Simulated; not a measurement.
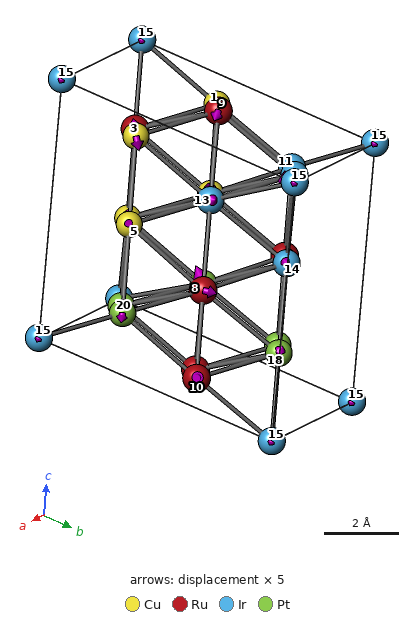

A relaxation of crystalline CuIrRuPt (a generated structure, set up in P1) (coarse preliminary run). The starting structure is drawn; purple arrows show the displacements (the part carried along by the change of the cell is left out), 5 times their true length.

The picture is a ball-and-stick view of the cell of the calculation, seen slightly off an axis.

Case: elements placed on the fcc lattice with like neighbours.

Theory: DFT PBE, scalar-relativistic, plane waves, PAW. Set-up: plane-wave cutoff 420 eV; k-point mesh 2 × 2 × 2; occupations gaussian; smearing width 0.1 eV; mesh shifted by (0.5, 0.5, 0.5); no spin polarisation; cell and atoms relaxed; force threshold 0.04 eV/Å; at most 50 steps.

Question: What happened in the run?

Answer: The energy falls by 0.614 eV per cell of the calculation in 4 accepted moves (5 points after the start). Largest force component: 1.4 eV/Å at the start, 0.032 eV/Å at the end. Pressure: 2.82 GPa at the start and −0.22 GPa at the end. The SCF was repeated once at an unchanged geometry on a basis and grid sized afresh for the cell, which shifted the energy by 1.5 meV per cell of the calculation at most. The largest moves relative to the cell, 0.11 Å, are those of Ir and Pt atoms. By element the largest moves are Pt 0.11 Å, Ir 0.11 Å, Ru 0.09 Å, Cu 0.09 Å. The volume changes by +1.1 %, with a 7.153 → 7.200 Å (+0.7 %), b 7.153 → 7.184 Å (+0.4 %), c 7.153 → 7.188 Å (+0.5 %), α 106.6° → 107.2°, β 106.6° → 106.8°, γ 115.4° → 115.0°. Among the contacts that change: Pt–Ru 2.651 → 2.830 Å, Cu–Pt 2.646 → 2.805 Å, Cu–Ir 2.661 → 2.803 Å, Cu–Ir 2.695 → 2.829 Å. The space group stays P1 (No. 1).

Limits of the set-up: the k-point mesh is coarse for a cell with partly filled bands.

The PBE cell relaxation behind this (20 atoms in its input) took 68 s (wall time) on 4 threads of Arm Neoverse V2, with a peak memory of 1.4 GiB. The command was `dft run input.yaml --threads 4 --pin off --max-ram 9216MiB --backend cpu --events-out ev --progress --plain --runs-dir out`. The host was shared with other jobs. The program was a development build.
